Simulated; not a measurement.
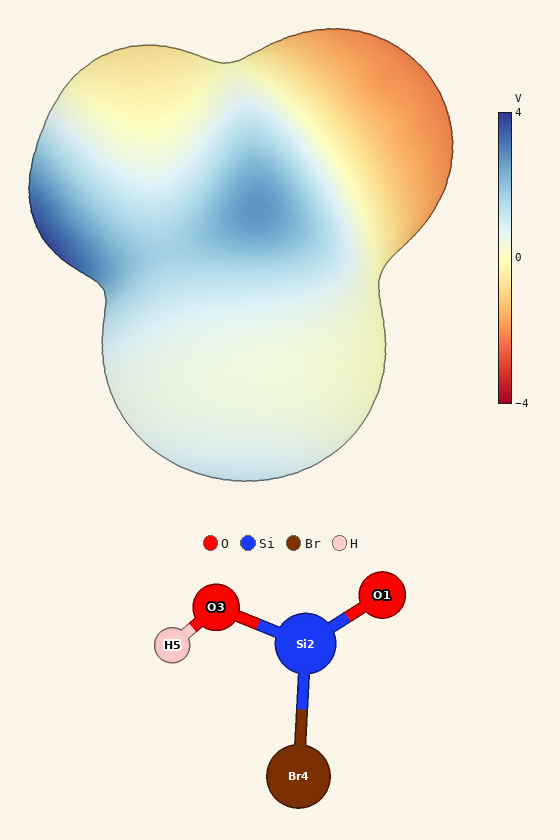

BrHO2Si. The electrostatic potential painted on the density surface at 0.002 e/bohr³, seen at a tilt; the colour scale runs from red (negative) to blue (positive). The bare structure is drawn below in the same view.

Geometry: PBE0-D4/def2-TZVP.

Theory: RKS PBE0-D4/def2-TZVPP.

| atom | x (Å) | y (Å) | z (Å) |
| --- | --- | --- | --- |
| O | -0.6604 | -1.7198 | 0.8529 |
| Si | -0.2606 | -0.4314 | 0.1828 |
| O | 1.1942 | 0.2567 | 0.2319 |
| Br | -1.5894 | 0.8109 | -1.0256 |
| H | 1.3163 | 1.0837 | -0.2419 |

**Where is the surface potential most negative and most positive?**

The most negative region (about −2.1 V, or −48 kcal/mol for a unit charge) lies over O1, the most positive (about +3.6 V, or +83 kcal/mol for a unit charge) over H5. Br4 shows a σ-hole: about +1.1 V, or +25 kcal/mol for a unit charge at the tip opposite its bond, against about +0.4 V, or +9 kcal/mol for a unit charge on its flanks. O1 is a likely acceptor of a hydrogen bond.

The PBE0-D4/def2-TZVPP run behind this (5 atoms in its input) took 1.7 s (wall time) on 2 threads of Intel Xeon 6975P-C. Command: `dft run in.yaml --threads 2 --pin off --events-out ev --progress --plain --max-ram 4352MiB`. The host was shared, and the program was a development build.
